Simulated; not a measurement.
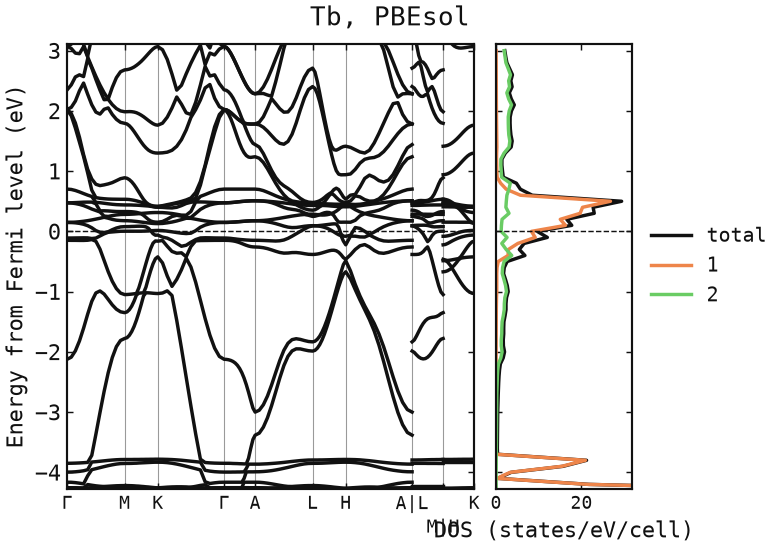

Band structure and density of states. Energies are counted from the Fermi level. The partial curves are projected on Löwdin-orthogonalised atomic shells.

Structure: Tb, space group P6_3/mmc, 2 atoms in the cell, hcp type.

Method: DFT PBEsol, scalar-relativistic, plane waves, PAW, spin-polarised, 14×14×8 k mesh, 600 eV cutoff, Gaussian smearing of 0.05 eV.

> Assign each number in the legend. The candidates: Tb 4f, Tb 5d.

1 is Tb 4f; 2 is Tb 5d.

> Is there a gap at the Fermi level?

A metal: bands cross the Fermi level along this path.

The run may have settled in a state above the lowest, so this need not be the ground state. Spin-orbit coupling is left out, which matters for Tb.

Run time: the run behind this (2 atoms in its input, 2 SCF iterations) took 1.8 min on 4 threads (processor not recorded). The program was a development build.
